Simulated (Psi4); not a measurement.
# URPBE/6-311G(d) (density fitting) run of OSe (Selenium monoxide)

What is the energy change on altering one bond length of OSe (Selenium monoxide) at URPBE/6-311G* (density fitting)? 

The results are computed with Psi4 1.11.

**1. The system as given**

OSe has 2 atoms, charge 0, and is taken as a triplet. As SMILES, `O=[Se]`. Geometry: a GFN2-xTB relaxation, a rough one for these elements and not checked as a minimum.

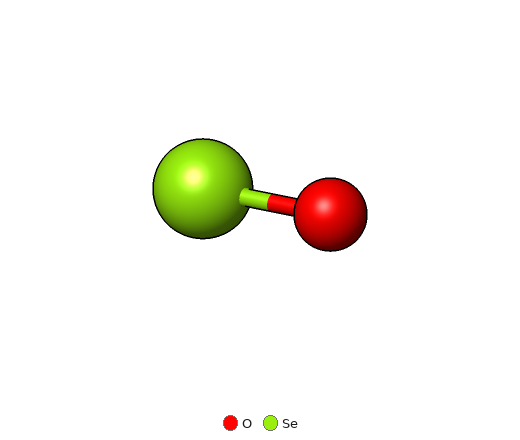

Viewed from a chosen angle; oxygen red, selenium green.

**2. A single-point energy at URPBE/6-311G(d) (density fitting)**

ose.inp

```
memory 1.6 GB

molecule geom {
  0 3
  O      0.000000     0.000000     0.000000
  Se     0.000000     0.000000     1.604210
  no_reorient
  no_com
}

set basis 6-311G*
set reference uks
set scf_type disk_df

energy("rpbe")
```

Launch:

```bash
$ psi4 -n 1 ose.inp ose.out
```

ose.out, shortened:

```text
[...]
  Running in c2v symmetry.
[...]
  Nuclear repulsion =   89.724039435136305
[...]
  Multiplicity = 3
[...]
  Nalpha       = 22
  Nbeta        = 20
[...]
    Number of basis functions: 62
[...]
   @DF-UKS iter   1: -2475.68291952127402   -1.65270e+00   7.97126e-02 DIIS/ADIIS
[...]
   @DF-UKS iter  10: -2476.56492164398560   -4.55111e-09   4.33476e-07 DIIS
[...]
   @S^2 Observed:                2.003540552E+00
[...]
    Orbital Energies [Eh]
    ---------------------
    Alpha Occupied:
       1A1  -452.177726     2A1   -57.465036     3A1   -51.602395
       1B2   -51.602149     1B1   -51.602149     4A1   -18.808642
       5A1    -7.605429     6A1    -5.592896     2B2    -5.587819
       2B1    -5.587819     7A1    -2.027558     3B2    -2.023696
       3B1    -2.023696     1A2    -2.020016     8A1    -2.020015
       9A1    -0.960958    10A1    -0.605016    11A1    -0.377270
       4B2    -0.368991     4B1    -0.368991     5B2    -0.209746
       5B1    -0.209746
    Alpha Virtual:
      12A1    -0.036636    13A1     0.193944     6B1     0.210880
[...]
  @DF-UKS Final Energy: -2476.56492164398560
   => Energetics <=
    Nuclear Repulsion Energy =             89.7240394351363051
    One-Electron Energy =               -3624.3415277674471326
    Two-Electron Energy =                1153.6457527844722790
    DFT Exchange-Correlation Energy =     -95.5931860961467237
    Empirical Dispersion Energy =           0.0000000000000000
    VV10 Nonlocal Energy =                  0.0000000000000000
    Total Energy =                      -2476.5649216439855991
[...]
 Multipole Moments:
 ------------------------------------------------------------------------------------
     Multipole            Electronic (a.u.)      Nuclear  (a.u.)        Total (a.u.)
 ------------------------------------------------------------------------------------
 L = 1.  Multiply by 2.5417464519 to convert [e a0] to [Debye]
 Dipole X            :          0.0000000            0.0000000            0.0000000
 Dipole Y            :          0.0000000            0.0000000            0.0000000
 Dipole Z            :       -102.3309063          103.0715966            0.7406903
 Magnitude           :                                                    0.7406903
[...]
```

It took 4.8 s on 1 thread of AMD EPYC 7R43 (Zen 3), shared host; peak memory 0.26 GiB.

**3. The distorted shape**

ose.sdf

```

     RDKit          3D

  2  1  0  0  0  0  0  0  0  0999 V2000
    0.0000    0.0000    0.1604 O   0  0  0  0  0  0  0  0  0  0  0  0
    0.0000    0.0000    1.6042 Se  0  0  0  0  0  2  0  0  0  0  0  0
  2  1  2  0
M  END
$$$$
```

run.py

```python
import psi4
from rdkit import Chem

psi4.set_memory('1600 MB')
psi4.set_num_threads(1)
psi4.set_output_file('psi4.out', False)

rd = Chem.SDMolSupplier('ose.sdf', removeHs=False, sanitize=False)[0]
xyz = rd.GetConformer().GetPositions()
atoms = '\n'.join(f'{a.GetSymbol()} {x:.4f} {y:.4f} {z:.4f}' for a, (x, y, z) in zip(rd.GetAtoms(), xyz))
molecule = psi4.geometry('0 3\n' + atoms + '\nno_reorient\nno_com')

psi4.set_options({
    'reference': 'uks',
    'scf_type': 'disk_df',
})

e_tot = psi4.energy("rpbe/6-311G*", molecule=molecule)
print(f'total energy {e_tot:.8f} hartree = {e_tot * 27.211386:.5f} eV')
```

Launch:

```bash
$ python run.py
```

psi4.out, shortened:

```text
[...]
  Running in c2v symmetry.
[...]
  Nuclear repulsion =   99.692617607868115
[...]
  Multiplicity = 3
[...]
  Nalpha       = 22
  Nbeta        = 20
[...]
    Number of basis functions: 62
[...]
   @DF-UKS iter   1: -2475.59271676293611   -1.24219e+00   8.02663e-02 DIIS/ADIIS
[...]
   @DF-UKS iter  10: -2476.50879531076362   -1.83536e-09   1.72850e-07 DIIS
[...]
   @S^2 Observed:                2.003089617E+00
[...]
    Orbital Energies [Eh]
    ---------------------
    Alpha Occupied:
       1A1  -452.167465     2A1   -57.457117     1B1   -51.594306
       1B2   -51.594306     3A1   -51.593107     4A1   -18.791253
       5A1    -7.602352     6A1    -5.589479     2B1    -5.585099
       2B2    -5.585099     7A1    -2.029215     3B1    -2.021131
       3B2    -2.021131     1A2    -2.017654     8A1    -2.017653
       9A1    -1.021547    10A1    -0.582777     4B2    -0.401450
       4B1    -0.401450    11A1    -0.380118     5B2    -0.189499
       5B1    -0.189499
    Alpha Virtual:
      12A1    -0.003092    13A1     0.190911     6B1     0.208306
[...]
  @DF-UKS Final Energy: -2476.50879531076362
   => Energetics <=
    Nuclear Repulsion Energy =             99.6926176078681152
    One-Electron Energy =               -3644.0681660487834961
    Two-Electron Energy =                1163.5811369085404294
    DFT Exchange-Correlation Energy =     -95.7143837783886084
    Empirical Dispersion Energy =           0.0000000000000000
    VV10 Nonlocal Energy =                  0.0000000000000000
    Total Energy =                      -2476.5087953107636167
[...]
 Multipole Moments:
 ------------------------------------------------------------------------------------
     Multipole            Electronic (a.u.)      Nuclear  (a.u.)        Total (a.u.)
 ------------------------------------------------------------------------------------
 L = 1.  Multiply by 2.5417464519 to convert [e a0] to [Debye]
 Dipole X            :          0.0000000            0.0000000            0.0000000
 Dipole Y            :          0.0000000            0.0000000            0.0000000
 Dipole Z            :       -104.8953208          105.4958507            0.6005299
 Magnitude           :                                                    0.6005299
[...]
```

Standard output:

```text
total energy -2476.50879531 hartree = -67389.23676 eV
```

Run time: 5.1 s. Hardware: 1 thread of AMD EPYC 7R43 (Zen 3), shared host; peak memory 0.29 GiB.

**4. Results**

Level: URPBE/6-311G* (density fitting).

| quantity | value |
| --- | --- |
| first shape: total energy | -2476.56492 Eh |
| first shape: dipole moment | 1.88 D |
| first shape: HOMO energy (highest over α and β) | -5.71 eV |
| first shape: LUMO energy (lowest over α and β) | -4.14 eV |
| first shape: ⟨S²⟩ | 2.004 |
| distorted shape: total energy | -2476.50880 Eh |
| distorted shape: dipole moment | 1.53 D |
| distorted shape: HOMO energy (highest over α and β) | -5.16 eV |
| distorted shape: LUMO energy (lowest over α and β) | -3.56 eV |
| distorted shape: ⟨S²⟩ | 2.003 |
| energy change with the O1–Se2 bond shortened from 1.604 to 1.444 Å | 1.527 eV |

**Reading.** With the O1–Se2 bond shortened from 1.604 to 1.444 Å the energy rises by 1.53 eV (147 kJ/mol). The first shape isn't relaxed at this level, so the change isn't measured from a minimum.
